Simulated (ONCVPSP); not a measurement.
**Gd: generating and testing an ONCV potential**

Do these settings give a usable potential? It is generated, then checked for transferability, scattering, ghosts and hardness.

Method: ONCVPSP 4.0.1.1 (patched build), LDA (Perdew-Wang 92), scalar-relativistic.

## Step 1: The design

The settings as typed:

| Item | Value |
| --- | --- |
| element | gadolinium (Gd, Z = 64) |
| type | optimised norm-conserving Vanderbilt (ONCV) |
| frozen core | [Kr] 4d10 |
| valence charge | 18 |
| reference configuration | 4f7 5s2 5p6 5d1 6s1 (charge +1) |
| partial waves | 5s+6s: rc 2.30 bohr, ncon 3, nbas 8, qcut 4.7 1/bohr, 2 projectors; 5p: rc 2.20 bohr, ncon 4, nbas 8, qcut 5.1 1/bohr, 2 projectors, debl 1.9 Ha; 5d: rc 2.65 bohr, ncon 4, nbas 9, qcut 6.7 1/bohr, 2 projectors, debl 1.5 Ha; 4f: rc 1.45 bohr, ncon 4, nbas 9, qcut 12.9 1/bohr, 2 projectors, debl 1.9 Ha |
| local potential | polynomial inside 1.25 bohr (lpopt 5, dvloc0 0 Ha) |
| core correction | polynomial model core, fcfact 0.45 |

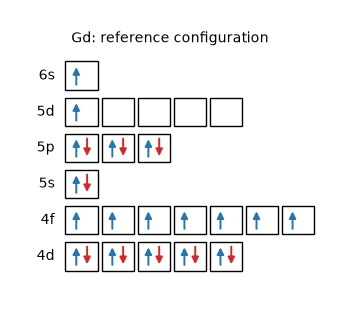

The outer shells as boxes. The arrows follow Hund's rule for the drawing; the calculation itself is spin-unpolarised.

An earlier all-electron run gives the scale for the radii.

All-electron outer shells of the reference configuration (LDA (PZ), scalar-relativistic, ld1.x):

| shell | level (eV) | outermost node (bohr) | outermost maximum (bohr) |
| --- | --- | --- | --- |
| 4d | -154.00 | 0.27 | 0.56 |
| 5s | -56.29 | 0.65 | 1.20 |
| 5p | -33.77 | 0.70 | 1.35 |
| 4f | -15.32 | – | 0.56 |
| 6s | -9.55 | 1.59 | 3.17 |
| 5d | -8.65 | 0.79 | 1.95 |
| 6p | -5.89 | 1.90 | 4.02 |

## Step 2: Generation

The input, Gd.dat:

```
# ATOM AND REFERENCE CONFIGURATION
# atsym  z   nc   nv     iexc    psfile
  Gd 64.00    9    5  -001012      upf
#
#   n    l    f
    1    0    2.00
    2    0    2.00
    2    1    6.00
    3    0    2.00
    3    1    6.00
    3    2   10.00
    4    0    2.00
    4    1    6.00
    4    2   10.00
    4    3    7.00
    5    0    2.00
    5    1    6.00
    5    2    1.00
    6    0    1.00
#
# PSEUDOPOTENTIAL AND OPTIMIZATION
# lmax
    3
#
#   l,   rc,      ep,       ncon, nbas, qcut
    0    2.30    0.00    3    8    4.70
    1    2.20    0.00    4    8    5.10
    2    2.65    0.00    4    9    6.70
    3    1.45    0.00    4    9   12.90
#
# LOCAL POTENTIAL
# lloc, lpopt,  rc(5),   dvloc0
    4    5    1.25    0.00
#
# VANDERBILT-KLEINMAN-BYLANDER PROJECTORs
# l, nproj, debl
    0    2    0.40
    1    2    1.90
    2    2    1.50
    3    2    1.90
#
# MODEL CORE CHARGE
# icmod, fcfact, rcfact
    1    0.45    0.00
#
# LOG DERIVATIVE ANALYSIS
# epsh1, epsh2, depsh
   -4.00    5.00    0.02
#
# OUTPUT GRID
# rlmax, drl
    6.00    0.01
#
# TEST CONFIGURATIONS
# ncnf
    4
# nvcnf
#   n    l    f
    5
    4    3    7.00
    5    0    2.00
    5    1    6.00
    5    2    1.00
    6    0    2.00
#
    5
    4    3    7.00
    5    0    2.00
    5    1    6.00
    5    2    1.00
    6    0    0.00
#
    5
    4    3    7.00
    5    0    2.00
    5    1    6.00
    5    2    0.00
    6    0    0.00
#
    5
    4    3    7.00
    5    0    2.00
    5    1    6.00
    5    2    2.00
    6    0    1.00
#
```

Command:

```
$ oncvpsp.x < Gd.dat > Gd.out
```

The output, Gd.out (without the consistency checks and plot data):

```text
ONCVPSP  (Optimized Norm-Conservinng Vanderbilt PSeudopotential)
scalar-relativistic version 4.0.1.1, modified

#   n    l    f        energy (Ha)
    1    0    2.00    -1.8398201E+03
    2    0    2.00    -3.0401721E+02
    2    1    6.00    -2.7068340E+02
    3    0    2.00    -6.7562587E+01
    3    1    6.00    -5.7236504E+01
    3    2   10.00    -4.3575724E+01
    4    0    2.00    -1.3777768E+01
    4    1    6.00    -1.0371802E+01
    4    2   10.00    -5.6595485E+00
    4    3    7.00    -5.6322899E-01
    5    0    2.00    -2.0689895E+00
    5    1    6.00    -1.2411882E+00
    5    2    1.00    -3.1765592E-01
    6    0    1.00    -3.5074742E-01

Reference configufation results
  iterations    31
  all-electron total energy (Ha)   -1.12633143D+04

Begin loop to  construct optimized pseudo wave functions
and semi-local pseudopoentials for all angular momenta

Calculating optimized projector #   1

 for l=   0

    Fraction of norm inside rc  0.971110
    Optimizing pswf for qcut=   4.71 a_B^-1,  ecut=  11.09 Ha
    Residual kinetic energy error=  5.28D-06 Ha

    Energy error per electron        Cutoff
         Ha          eV             Ha
         0.01000     0.27211        2.85
         0.00100     0.02721        6.35
         0.00010     0.00272        8.68
         0.00001     0.00027       10.99

Calculating optimized projector #   2

 for l=   0

    Fraction of norm inside rc  0.107332
    Optimizing pswf for qcut=   4.71 a_B^-1,  ecut=  11.09 Ha
    Residual kinetic energy error=  1.51D-05 Ha

    Energy error per electron        Cutoff
         Ha          eV             Ha
         0.01000     0.27211        2.59
         0.00100     0.02721        6.80
         0.00010     0.00272        9.34
         0.00001     0.00027       12.41

   Wellstate for l =  1  n =  7
     eigenvalue =   0.6588
     asymptotic potential =   1.1588
     half-point radius =  5.0222

Calculating optimized projector #   1

 for l=   1

    Fraction of norm inside rc  0.878882
    Optimizing pswf for qcut=   5.09 a_B^-1,  ecut=  12.96 Ha
    Residual kinetic energy error=  1.37D-05 Ha

    Energy error per electron        Cutoff
         Ha          eV             Ha
         0.01000     0.27211        5.28
         0.00100     0.02721        6.81
         0.00010     0.00272        8.30
         0.00001     0.00027       16.27

Calculating optimized projector #   2

 for l=   1

    Fraction of norm inside rc  0.090698
    Optimizing pswf for qcut=   5.09 a_B^-1,  ecut=  12.96 Ha
    Residual kinetic energy error=  6.83D-05 Ha

    Energy error per electron        Cutoff
         Ha          eV             Ha
         0.01000     0.27211        4.93
         0.00100     0.02721        6.82
         0.00010     0.00272       12.13
         0.00001     0.00027       35.00

   Wellstate for l =  2  n =  7
     eigenvalue =   1.1823
     asymptotic potential =   1.6823
     half-point radius =  4.9278

Calculating optimized projector #   1

 for l=   2

    Fraction of norm inside rc  0.608669
    Optimizing pswf for qcut=   6.69 a_B^-1,  ecut=  22.39 Ha
    Residual kinetic energy error=  7.43D-10 Ha

    Energy error per electron        Cutoff
         Ha          eV             Ha
         0.01000     0.27211        6.39
         0.00100     0.02721        9.19
         0.00010     0.00272       11.80
         0.00001     0.00027       14.16

Calculating optimized projector #   2

 for l=   2

    Fraction of norm inside rc  0.161007
    Optimizing pswf for qcut=   6.69 a_B^-1,  ecut=  22.39 Ha
    Residual kinetic energy error=  1.84D-09 Ha

    Energy error per electron        Cutoff
         Ha          eV             Ha
         0.01000     0.27211        7.35
         0.00100     0.02721        9.90
         0.00010     0.00272       12.10
         0.00001     0.00027       14.11

   Wellstate for l =  3  n =  6
     eigenvalue =   1.3368
     asymptotic potential =   1.8368
     half-point radius =  4.2062

Calculating optimized projector #   1

 for l=   3

    Fraction of norm inside rc  0.893027
    Optimizing pswf for qcut=  12.91 a_B^-1,  ecut=  83.32 Ha
    Residual kinetic energy error=  1.20D-06 Ha

    Energy error per electron        Cutoff
         Ha          eV             Ha
         0.01000     0.27211       58.54
         0.00100     0.02721       67.03
         0.00010     0.00272       73.10
         0.00001     0.00027       78.24

Calculating optimized projector #   2

 for l=   3

    Fraction of norm inside rc  0.053701
    Optimizing pswf for qcut=  12.91 a_B^-1,  ecut=  83.32 Ha
    Residual kinetic energy error=  1.76D-06 Ha

    Energy error per electron        Cutoff
         Ha          eV             Ha
         0.01000     0.27211       53.62
         0.00100     0.02721       64.32
         0.00010     0.00272       72.45
         0.00001     0.00027       78.76

Construct Vanderbilt / Kleinmman-Bylander projectors

B matrix Hermiticity error, ll=   0
   1   2    1.6363E-04

  Orthonormal projector coefficients  9.4826E+00  1.1424E+00

B matrix Hermiticity error, ll=   1
   1   2   -1.6819E-04

  Orthonormal projector coefficients  7.2901E+00  8.7880E-01

B matrix Hermiticity error, ll=   2
   1   2   -8.6826E-05

  Orthonormal projector coefficients  4.6523E+00  4.0860E-01

B matrix Hermiticity error, ll=   3
   1   2   -2.8552E-04

  Orthonormal projector coefficients -1.5295E+01 -4.9948E+00

Model core correction analysis
  based on d2Exc/dn_idn_j

d2excae - all-electron derivatives

   -1.972239D-02   -1.217964D-02   -9.321283D-03   -3.564367D-03
   -1.243758D-03
   -1.217945D-02   -2.359053D-02   -2.100892D-02   -9.389180D-03
   -2.076070D-03
   -9.321134D-03   -2.100891D-02   -2.108610D-02   -1.213642D-02
   -2.804397D-03
   -3.564279D-03   -9.389134D-03   -1.213630D-02   -1.137602D-02
   -3.957361D-03
   -1.243747D-03   -2.076068D-03   -2.804378D-03   -3.957657D-03
   -2.281728D-03

d2excps - pseudofunction derivatives with no core correction

   -4.467331D-02   -2.605090D-02   -1.604119D-02   -4.605222D-03
   -2.553192D-03
   -2.605138D-02   -2.594450D-02   -2.088995D-02   -9.240775D-03
   -2.523254D-03
   -1.604139D-02   -2.088987D-02   -2.208985D-02   -1.269612D-02
   -2.823454D-03
   -4.605191D-03   -9.240689D-03   -1.269602D-02   -1.168522D-02
   -3.951924D-03
   -2.553274D-03   -2.523358D-03   -2.823434D-03   -3.952220D-03
   -2.341548D-03

rms 2nd derivative error    6.666494E-03

Polynomial model core charge

d2excps - pseudofunction derivatives with core correction

   -2.524759D-02   -1.648153D-02   -1.179895D-02   -3.951920D-03
   -1.560509D-03
   -1.648150D-02   -1.868889D-02   -1.795426D-02   -8.670906D-03
   -1.771551D-03
   -1.179885D-02   -1.795410D-02   -2.022406D-02   -1.223866D-02
   -2.580750D-03
   -3.951839D-03   -8.670786D-03   -1.223853D-02   -1.154393D-02
   -3.913570D-03
   -1.560503D-03   -1.771529D-03   -2.580725D-03   -3.913865D-03
   -2.257002D-03

rms 2nd derivative error    2.237172E-03

Pseudoatom total energy -110.011520

Diagnostic tests using Vanderbilt-Kleinman-Bylander pseudopotentials
  1 or more projectors used as specified by nproj input data

   l    rcore       rmatch      e in        delta e   norm test  slope test

   0   2.3127965   2.3830180  -2.0689895   0.0000099   1.0001430   1.0001367
   0   2.3127965   2.3830180  -0.3507474   0.0000063   1.0000900   1.0000365

   1   2.2047207   2.2716608  -1.2411882  -0.0000010   1.0000901   1.0000951
   1   2.2047207   2.2716608   0.6588118   0.0000171   1.0002095   1.0002095

   2   2.6539393   2.7345186  -0.3176559   0.0000000   1.0000319   1.0000362
   2   2.6539393   2.7345186   1.1823441   0.0000166   1.0001461   1.0001461

   3   1.4504238   1.4944619  -0.5632290  -0.0000010   1.0002743   1.0002767
   3   1.4504238   1.4944619   1.3367710   0.0000659   1.0003412   1.0003412

 Testing for bound ghosts
   n   l    E NL Schr. Eq   E Basis Diag.   E Cutoff

   1   0       -2.068980       -2.068988     49.55
   2   0       -0.350741       -0.340025     49.55

   2   1       -1.241189       -1.241186     62.50

   3   2       -0.317656       -0.316974     62.89

   4   3       -0.563230       -0.562656    234.92

 Testing for highly-localized positive-energy ghosts
       l    <radius>/rc     E Basis Diag.   E Cutoff

       0        0.192422       -0.252581     49.55  WARNING - GHOST(+)

       1        0.881009        4.755114     62.50  WARNING - GHOST(+)

Test configuration 0

   n   l     f        eae           eps        diff
   1   0  2.0000-1839.82009663
   2   0  2.0000 -304.01721131
   2   1  6.0000 -270.68339737
   3   0  2.0000  -67.56258686
   3   1  6.0000  -57.23650401
   3   2 10.0000  -43.57572353
   4   0  2.0000  -13.77776827
   4   1  6.0000  -10.37180183
   4   2 10.0000   -5.65954852
   4   3  7.0000   -0.56322899   -0.56322996   -9.64D-07
   5   0  2.0000   -2.06898949   -2.06897957    9.92D-06
   5   1  6.0000   -1.24118815   -1.24118916   -1.01D-06
   5   2  1.0000   -0.31765592   -0.31765591    6.00D-09
   6   0  1.0000   -0.35074742   -0.35074112    6.30D-06

    Total energies and differences
      AE_ref= -1.12633143D+04  AE_tst= -1.12633143D+04  dif=  0.00D+00
      PS_ref= -1.10011520D+02  PS_tst= -1.10011520D+02  dif= -2.52D-10
      PSP excitation error=  2.52D-10

Test configuration 1

   n   l     f        eae           eps        diff
   1   0  2.0000-1839.58252182
   2   0  2.0000 -303.78076381
   2   1  6.0000 -270.44687651
   3   0  2.0000  -67.32651584
   3   1  6.0000  -57.00042474
   3   2 10.0000  -43.33965182
   4   0  2.0000  -13.54158112
   4   1  6.0000  -10.13558318
   4   2 10.0000   -5.42331933
   4   3  7.0000   -0.32718721   -0.32653236    6.55D-04
   5   0  2.0000   -1.83279026   -1.83262352    1.67D-04
   5   1  6.0000   -1.00566899   -1.00582721   -1.58D-04
   5   2  1.0000   -0.09886336   -0.09899921   -1.36D-04
   6   0  2.0000   -0.15689338   -0.15689157    1.81D-06

    Total energies and differences
      AE_ref= -1.12633143D+04  AE_tst= -1.12635660D+04  dif= -2.52D-01
      PS_ref= -1.10011520D+02  PS_tst= -1.10263312D+02  dif= -2.52D-01
      PSP excitation error=  6.35D-05

Test configuration 2

   n   l     f        eae           eps        diff
   1   0  2.0000-1840.09721170
   2   0  2.0000 -304.29259313
   2   1  6.0000 -270.95890160
   3   0  2.0000  -67.83707025
   3   1  6.0000  -57.51100440
   3   2 10.0000  -43.85025930
   4   0  2.0000  -14.05243533
   4   1  6.0000  -10.64653880
   4   2 10.0000   -5.93433578
   4   3  7.0000   -0.83755099   -0.83935369   -1.80D-03
   5   0  2.0000   -2.34336610   -2.34405916   -6.93D-04
   5   1  6.0000   -1.51360739   -1.51354512    6.23D-05
   5   2  1.0000   -0.56611276   -0.56592754    1.85D-04

    Total energies and differences
      AE_ref= -1.12633143D+04  AE_tst= -1.12628597D+04  dif=  4.55D-01
      PS_ref= -1.10011520D+02  PS_tst= -1.09556746D+02  dif=  4.55D-01
      PSP excitation error= -1.61D-04

Test configuration 3

psatom: WARNING lschvkbb convergence error n,l,iter=   2   0  39
ea(ii),et,emin,emax -6.902834E-01 -6.949327E-01 -6.949327E-01 -6.949327E-01
run_config: WARNING for fully non-local PS atom, stg. 1
 WARNING no output for configuration 4

Test configuration 4

   n   l     f        eae           eps        diff
   1   0  2.0000-1839.53299204
   2   0  2.0000 -303.72873356
   2   1  6.0000 -270.39493970
   3   0  2.0000  -67.27564893
   3   1  6.0000  -56.94954499
   3   2 10.0000  -43.28846990
   4   0  2.0000  -13.49025091
   4   1  6.0000  -10.08406766
   4   2 10.0000   -5.37141183
   4   3  7.0000   -0.27527800   -0.27643310   -1.16D-03
   5   0  2.0000   -1.77994277   -1.78138762   -1.44D-03
   5   1  6.0000   -0.95622578   -0.95646068   -2.35D-04
   5   2  2.0000   -0.06977153   -0.06967919    9.23D-05
   6   0  1.0000   -0.14121730   -0.14135851   -1.41D-04

    Total energies and differences
      AE_ref= -1.12633143D+04  AE_tst= -1.12635009D+04  dif= -1.87D-01
      PS_ref= -1.10011520D+02  PS_tst= -1.10198007D+02  dif= -1.86D-01
      PSP excitation error= -8.69D-05
```

Wall time 8.6 s (1 thread of Neoverse-N1, shared host).

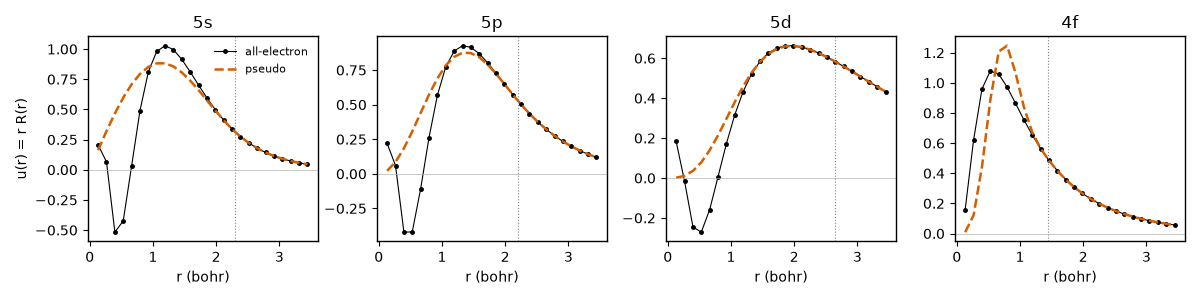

Bound waves of the atom and their pseudo partners (5s, 5p, 5d, 4f), with the matching radii dotted. The curves join 26 sampled radii, too few to resolve the innermost nodes.

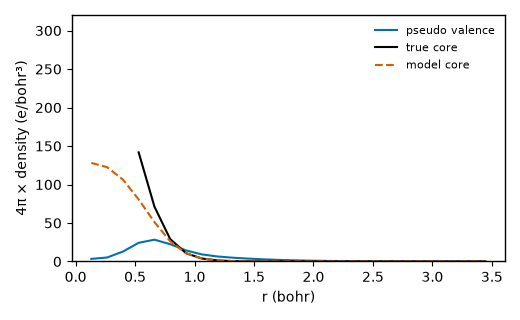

Valence density, true core and model core. The true core is left out near the nucleus, where the program caps it.

## Step 3: Transferability, from the output's test configurations

1 test gave no usable energy difference (4f7 5s2 5p6 5d0 6s0).

Energies count from the reference configuration 4f7 5s2 5p6 5d1 6s1; the error is all-electron less pseudo.

| valence configuration | charge | ΔE all-electron (eV) | error AE − PS (meV) |
| --- | --- | --- | --- |
| 4f7 5s2 5p6 5d1 6s2 | 0 | -6.850 | +1.7 |
| 4f7 5s2 5p6 5d1 6s0 | +2 | 12.371 | -4.4 |
| 4f7 5s2 5p6 5d2 6s1 | 0 | -5.077 | -2.4 |

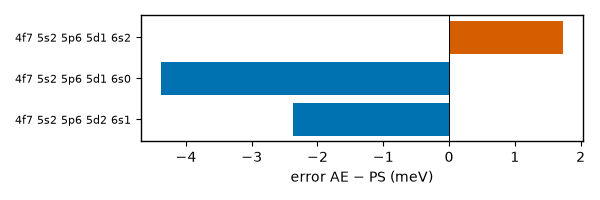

Error of the potential in each test configuration.

## Step 4: Logarithmic derivatives

Taken from the files of the generation run. The phase is arctan(r·R′/R) of the radial function R, unwrapped, with energies in Ha. A pole is an energy at which the radial function vanishes at the test radius. The pseudo phase is shifted by a multiple of π to meet the all-electron one at the reference energy. Levels narrower than the energy grid can be missing from the poles. The last column is the largest difference on the grid between −0.5 and +0.5 Ha.

```tsv
channel	radius (bohr)	reference (Ha)	poles AE	poles PS	window around the reference with phases within 0.05 rad (Ha)	largest difference near zero (rad)
s	2.34	-0.35	-1.92, 2.77	-1.92, -0.25, 2.79	below -0.3	3.135
p	2.23	-1.24	-0.82, 4.42	-0.82, 3.88	below 4.0	0.000
d	2.69	-0.32	0.18, 3.56	0.18, 3.52	below 4.8	0.000
f	1.47	-0.56	-0.15	-0.15	the whole range	0.000
```

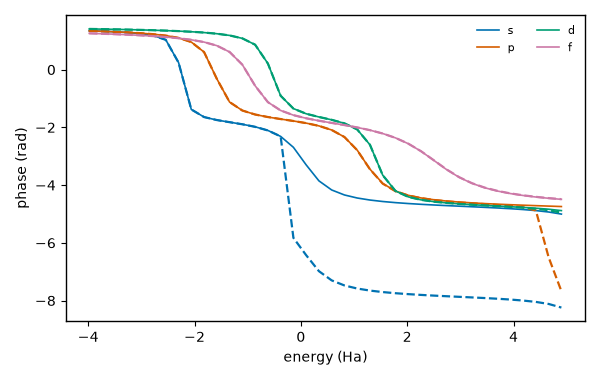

All-electron (solid) and pseudo (dashed) phases against energy.

## Step 5: Plane-wave cutoff and ghosts

Read off the output, the cutoffs (Ha) at which the residual kinetic energy of the hardest occupied pseudo-wave falls to 1 and 0.1 mHa per electron: 67 Ha and 73 Ha.

The program's own ghost test: no bound ghost flagged; GHOST(+) flagged for s at -6.9 eV, p at 129.4 eV.

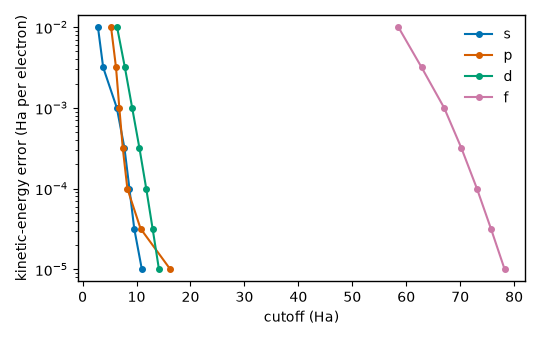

Convergence profile of the first projector's wave in each channel.

## Step 6: What came out

| quantity | value |
| --- | --- |
| cutoffs for 1 and 0.1 mHa per electron, occupied waves | 67 Ha and 73 Ha |
| bound ghosts | none below the valence levels; a pole at negative energy in s is suspect |
| GHOST(+) flags | s at -7 eV, p at 129 eV |
| largest test error (AE − PS) | -4.4 meV, for 4f7 5s2 5p6 5d1 6s0 (1 test unsolved) |
| largest phase difference near zero energy, channels read | 3.135 rad |
| rms error of d²Exc/dn², without and with the model core | 6.67 and 2.24 mHa |

By total energies transferability is very good where solved: the largest error is 4.4 meV on 12.4 eV, for 4f7 5s2 5p6 5d1 6s0. Of the tests 1 gave no usable energy difference, which is a warning in itself. It counts as very hard, with 67 Ha needed at the looser tolerance. At the looser tolerance the 4f wave is the slowest; 5d needs 9 Ha. The ghost test, which looks below the valence levels, finds nothing, but the pseudo curve has an extra pole at negative energy (s at -0.25 Ha): a spurious bound state among the atom's levels is likely, and the file can't be cleared. Near zero energy the largest phase difference among the channels read is 3.14 rad, in the s channel. A step near π is an extra or missing state, not a misfit of shape. The pseudo curves have a pole with no partner nearby in the atom's: s at -0.25 Ha. The program also flags highly localised states, GHOST(+) (s, p). These are tests on the free atom; a crystal test is still owed.
